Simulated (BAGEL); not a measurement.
**C2H2ClSi (SMILES C#C[SiH]Cl) at ROHF/6-311+G(d,p) (density fitting with qzvpp-jkfit)**

Aim: the vertical doublet–quartet gap of C2H2ClSi at ROHF/6-311+G** (density fitting with qzvpp-jkfit), from 2 runs. 

The results are computed with BAGEL 1.2.2.

1 further run of the same task is left out (it didn't finish).

## (1) Starting point

The species is C2H2ClSi (6 atoms), meant as a doublet with charge 0. As SMILES, `C#C[SiH]Cl`. The shape is that of a PBE0-D4/def2-TZVP optimisation.

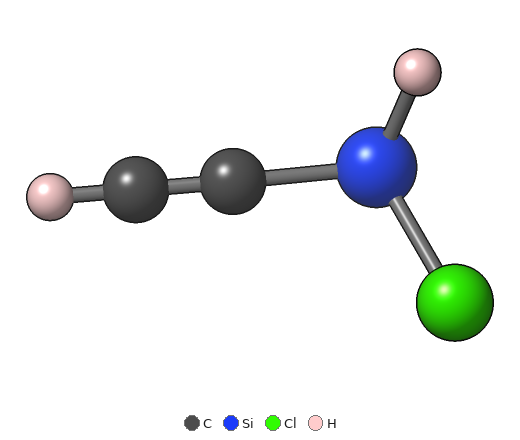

The structure, seen from a chosen angle (carbon dark grey, silicon blue, chlorine green, hydrogen pink).

## (2) The energy at ROHF/6-311+G(d,p) (density fitting with qzvpp-jkfit)

The input, job.json:

```json
{ "bagel" : [

{
  "title" : "molecule",
  "basis" : "6-311+gss.json",
  "df_basis" : "qzvpp-jkfit",
  "angstrom" : true,
  "geometry" : [
    { "atom" : "C", "xyz" : [    0.714800,    0.643200,   -1.492400 ] },
    { "atom" : "C", "xyz" : [    0.338800,    0.173700,   -0.443400 ] },
    { "atom" : "Si", "xyz" : [   -0.056100,   -0.632400,    1.120600 ] },
    { "atom" : "Cl", "xyz" : [   -1.813800,   -1.676600,    0.970900 ] },
    { "atom" : "H", "xyz" : [    1.032800,    1.066900,   -2.417800 ] },
    { "atom" : "H", "xyz" : [   -0.174500,    0.361200,    2.215700 ] }
  ]
},
{ "title" : "rohf", "nopen" : 1 },
{ "title" : "print", "file" : "orbitals.molden", "orbitals" : true }

]}
```

The basis set 6-311+G** is read from a file made from the Basis Set Exchange's data (not shown).

Run with:

```
BAGEL_NUM_THREADS=1 BAGEL job.json > job.out
```

Log:

```text
* using 1 threads per process

  ===============================================================
  ===============================================================

  *** Geometry ***

  { "atom" : "C", "xyz" : [      1.350776,      1.215472,     -2.820227 ] },
  { "atom" : "C", "xyz" : [      0.640239,      0.328245,     -0.837905 ] },
  { "atom" : "Si", "xyz" : [     -0.106014,     -1.195063,      2.117627 ] },
  { "atom" : "Cl", "xyz" : [     -3.427585,     -3.168315,      1.834735 ] },
  { "atom" : "H", "xyz" : [      1.951709,      2.016149,     -4.568980 ] },
  { "atom" : "H", "xyz" : [     -0.329757,      0.682569,      4.187066 ] },

  Number of auxiliary basis functions:      442

  Since a DF basis is specified, we compute 2- and 3-index integrals:
    o Being stored without compression. Storage requirement is 0.048 GB

  Number of basis functions:      116
  Number of electrons      :       45

    * METHOD: MOLECULE                             0.22

  *** Open-shell HF ***

  === Nuclear Repulsion ===
   164.5453537853

      * DIIS with orbital gradients will be used.

  === ROHF iteration (6-311+gss.json) ===
      0       -825.08216097          0.03671374           0.16
      1       -825.25706289          0.02120643           0.16
      2       -825.30420762          0.00886688           0.16
      3       -825.31643027          0.00161504           0.16
      4       -825.31817858          0.00053200           0.16
      5       -825.31854353          0.00017496           0.16
      6       -825.31862375          0.00007293           0.16
      7       -825.31864608          0.00003446           0.16
      8       -825.31864635          0.00001353           0.16
      9       -825.31864746          0.00000598           0.16
     10       -825.31864794          0.00000286           0.16
     11       -825.31864812          0.00000137           0.16
     12       -825.31864814          0.00000054           0.16
     13       -825.31864815          0.00000019           0.16
     14       -825.31864815          0.00000009           0.16
     15       -825.31864815          0.00000004           0.17
     16       -825.31864815          0.00000002           0.16
     17       -825.31864815          0.00000001           0.16
    * SCF iteration converged.

    * S^2 (ROHF) is 0.7500

    * Permanent dipole moment:
           (   -0.710047,    -0.450304,     0.252238) a.u.

    * METHOD: ROHF                                 3.15

    * METHOD: PRINT                                0.03

  ===============================================================
```

Run time: 3.6 s. Hardware: 1 thread of Arm Neoverse V1, shared host; peak memory 0.15 GiB.

## (3) The quartet at the same level

The input, input.json:

```json
{ "bagel": [

{
  "title": "molecule",
  "basis": "6-311+gss.json",
  "df_basis": "qzvpp-jkfit",
  "angstrom": "true",
  "geometry": [
    { "atom": "C", "xyz": [       0.714800,       0.643200,      -1.492400 ] },
    { "atom": "C", "xyz": [       0.338800,       0.173700,      -0.443400 ] },
    { "atom": "Si", "xyz": [      -0.056100,      -0.632400,       1.120600 ] },
    { "atom": "Cl", "xyz": [      -1.813800,      -1.676600,       0.970900 ] },
    { "atom": "H", "xyz": [       1.032800,       1.066900,      -2.417800 ] },
    { "atom": "H", "xyz": [      -0.174500,       0.361200,       2.215700 ] }
  ]
},

{ "title": "rohf", "nopen": 3 },

{ "title": "print", "file": "orbitals.molden", "orbitals": "true" }

]}
```

The basis set 6-311+G** is read from a file made from the Basis Set Exchange's data (not shown).

Run with:

```
BAGEL_NUM_THREADS=1 BAGEL input.json > input.out
```

Log:

```text
* using 1 threads per process

  ===============================================================
  ===============================================================

  *** Geometry ***

  { "atom" : "C", "xyz" : [      1.350776,      1.215472,     -2.820227 ] },
  { "atom" : "C", "xyz" : [      0.640239,      0.328245,     -0.837905 ] },
  { "atom" : "Si", "xyz" : [     -0.106014,     -1.195063,      2.117627 ] },
  { "atom" : "Cl", "xyz" : [     -3.427585,     -3.168315,      1.834735 ] },
  { "atom" : "H", "xyz" : [      1.951709,      2.016149,     -4.568980 ] },
  { "atom" : "H", "xyz" : [     -0.329757,      0.682569,      4.187066 ] },

  Number of auxiliary basis functions:      442

  Since a DF basis is specified, we compute 2- and 3-index integrals:
    o Being stored without compression. Storage requirement is 0.048 GB

  Number of basis functions:      116
  Number of electrons      :       45

    * METHOD: MOLECULE                             0.22

  *** Open-shell HF ***

  === Nuclear Repulsion ===
   164.5453537853

      * DIIS with orbital gradients will be used.

  === ROHF iteration (6-311+gss.json) ===
      0       -824.64233765          0.04636023           0.16
      1       -824.61987916          0.05426840           0.16
      2       -824.34013931          0.06285016           0.16
      3       -825.09701523          0.00994275           0.16
      4       -825.13799197          0.00383493           0.16
      5       -825.14922900          0.00199482           0.16
      6       -825.15326734          0.00125439           0.16
      7       -825.15453528          0.00067172           0.16
      8       -825.15515448          0.00047538           0.16
      9       -825.15557611          0.00031099           0.16
[... 25 lines of this table left out ...]
     35       -825.15603779          0.00000001           0.16
     36       -825.15603780          0.00000001           0.16
     37       -825.15603779          0.00000001           0.16
     38       -825.15603779          0.00000001           0.16
    * SCF iteration converged.

    * S^2 (ROHF) is 3.7500

    * Permanent dipole moment:
           (   -0.802021,    -0.572096,     0.426280) a.u.

    * METHOD: ROHF                                 6.54

    * METHOD: PRINT                                0.03

  ===============================================================
```

It took 7.2 s on 1 thread of Arm Neoverse V1, shared host; peak memory 0.15 GiB.

## (4) Results

At ROHF/6-311+G** (density fitting with qzvpp-jkfit):

| quantity | value |
| --- | --- |
| doublet: total energy | -825.31865 Eh |
| doublet: dipole moment | 2.23 D |
| doublet: ⟨S²⟩ | 0.750 |
| quartet: total energy | -825.15604 Eh |
| quartet: dipole moment | 2.73 D |
| quartet: ⟨S²⟩ | 3.750 |
| vertical energy of the quartet above the doublet | 4.425 eV |

At this shape the quartet lies 4.42 eV (102 kcal/mol) above the doublet.
